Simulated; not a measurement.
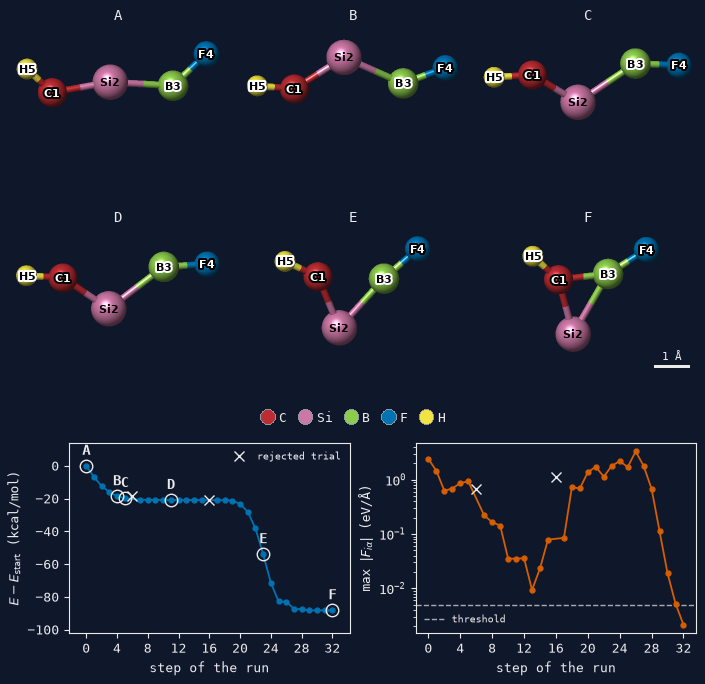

Frames of a relaxation of CHBFSi (multiplicity 2), marked on the history of the run. A ball-and-stick model, seen at a tilt.

Method: UKS PBE0-D4/def2-TZVP. Set-up: force threshold 0.005 eV/Å; at most 200 steps.

**Describe the path.**

The energy falls by 88.2 kcal/mol in 30 accepted moves (32 points after the start). Largest force component: 2.4 eV/Å at the start, 0.0021 eV/Å at the end. The line search rejected the trial steps at points 6, 16 of the run, counted from 0. The largest move after the best rigid fit is that of Si2, 1.52 Å. Largest moves by element: Si 1.52 Å, B 1.15 Å, C 1.13 Å, H 1.11 Å, F 0.92 Å. Among the contacts that change: C1–B3 3.552 → 1.460 Å, Si2–B3 1.868 → 2.029 Å, C1–Si2 1.711 → 1.751 Å, B3–F4 1.323 → 1.303 Å. New bonds form: C1–B3 (3.55 → 1.46 Å). Bond angles that change, for instance: C1–Si2–B3 165.9° → 44.7°, Si2–C1–H5 127.5° → 150.2°, Si2–B3–F4 129.6° → 150.3°. From step 0 to 4: Si2 moves most (0.77 Å), energy −18.6 kcal/mol. From step 4 to 5: Si2 moves most (0.20 Å), energy −1.13 kcal/mol. From step 5 to 11: H5 moves most (0.13 Å), energy −1.16 kcal/mol. From step 11 to 23: F4 moves most (0.90 Å), energy −33.1 kcal/mol. From step 23 to 32: H5 moves most (0.38 Å), energy −34.2 kcal/mol.

Timing: the PBE0-D4/def2-TZVP relaxation behind this (5 atoms in its input) took 2.1 min (wall time) on 2 threads of Arm Neoverse V2. Command: `dft run in.yaml --threads 2 --pin off --events-out ev --progress --plain --max-ram 4352MiB`. The host was shared, and the program was a development build.
